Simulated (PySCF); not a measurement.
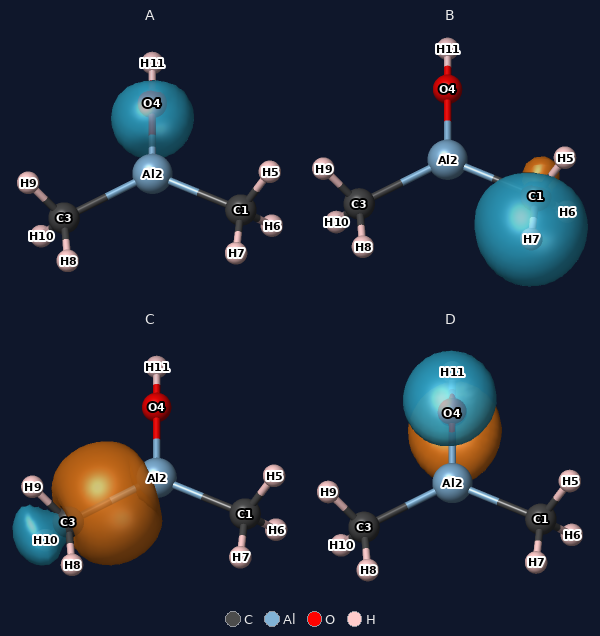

Figure 1: C2H7AlO, SMILES `C[Al](C)O`. Intrinsic bond orbitals (IBO), occupied; each surface holds about 85 % of the orbital's density. Energies are diagonal elements of the Fock matrix.

Level of theory: HF/cc-pVTZ (PySCF), at a geometry from GFN2-xTB. No frequency check shows the geometry to be a minimum.

Geometry (Å), atoms numbered from 1:

```
C1       1.7685   -0.8798   -0.0009
Al2      0.0002    0.0524    0.0048
C3      -1.7672   -0.8820   -0.0009
O4      -0.0017    1.6999   -0.0016
H5       2.4166   -0.5078    0.7973
H6       2.3072   -0.7058   -0.9364
H7       1.6844   -1.9603    0.1235
H8      -1.6817   -1.9624    0.1235
H9      -2.4157   -0.5108    0.7973
H10     -2.3061   -0.7088   -0.9364
H11     -0.0021    2.6458   -0.0075
```

Question: Name the orbitals, with their atomic make-up and energies.

Answer: By panel:
- A: pair mostly on O4, shared in part with Al2 (O4 85 %, Al2 15 %; −27.6 eV)
- B: σ bond C1–H7 (C1 56 %, H7 43 %; −17.3 eV)
- C: σ bond C3–Al2 (C3 72 %, Al2 28 %; −13.1 eV)
- D: lone pair on O4 (p-type) (O4 94 %, Al2 6 %; −13.4 eV)

Question: How do all the valence pairs divide up?

Answer: 12 pairs: 9 σ bonds, 2 lone pairs and 1 strongly polarised pair.

Run time: 3.8 s on 1 thread of AMD EPYC 7R43 64-Core Processor (Zen 3) (shared host), peak memory 0.38 GiB.
